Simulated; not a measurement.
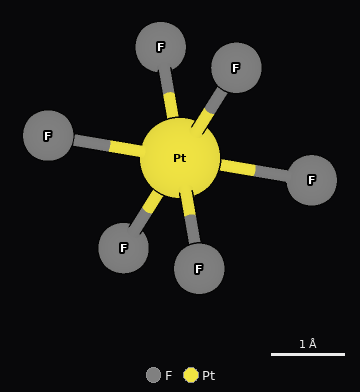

This is the input geometry for a relaxation of PtF₆ (charge −2). Style: ball-and-stick. Shown from a free direction.

The start comes from PBE-D4/def2-SVP.

All numbers below come from RKS PBE0-D4/def2-TZVPD.

Input file:
```yaml
crystal:
  periodic: [false, false, false]
  atoms:
    - {symbol: F, position_ang: [-0.699522, -1.456934, 1.172837]}
    - {symbol: Pt, position_ang: [0.000020, 0.000038, 0.000051]}
    - {symbol: F, position_ang: [-1.822281, 0.812964, -0.076929]}
    - {symbol: F, position_ang: [-0.421384, -1.097205, -1.614284]}
    - {symbol: F, position_ang: [0.699512, 1.456877, -1.172922]}
    - {symbol: F, position_ang: [0.421420, 1.097317, 1.614328]}
    - {symbol: F, position_ang: [1.822244, -0.813058, 0.076919]}
basis:
  gaussian: {orbitals: def2-TZVPD}
total_charge: -2
hamiltonian: {xc: pbe0, dispersion: d4}
relax: {f_tol: 0.005, max_steps: 150}
```

Run as
```bash
dft run in.yaml --threads 2 --pin off --events-out ev --progress --plain --max-ram 32768MiB --backend cuda --devices 0, --max-vram 18GiB
```

### Predict the outcome.

The energy falls by 0.116 eV in 2 geometry steps. Largest force component: 0.78 eV/Å at the start, 0.0027 eV/Å at the end. The largest moves after the best rigid fit, 0.043 Å, are those of F1, F3, F4, F5, F6 and F7. Pt stays in place. Near-neighbour distances that change, for instance: F1–Pt2 1.997 → 1.953 Å.

Final geometry:

```xyz
7

F    -0.6843   -1.4253    1.1474
Pt    0.0000    0.0000    0.0000
F    -1.7827    0.7953   -0.0753
F    -0.4122   -1.0734   -1.5792
F     0.6843    1.4252   -1.1474
F     0.4123    1.0734    1.5792
F     1.7827   -0.7954    0.0752
```

Run time: the PBE0-D4/def2-TZVPD relaxation behind this (7 atoms in its input) needed 14 s on one NVIDIA H100 GPU, with 2 threads of AMD EPYC 7R13. The host and GPU were shared with other jobs. The program was a development build.
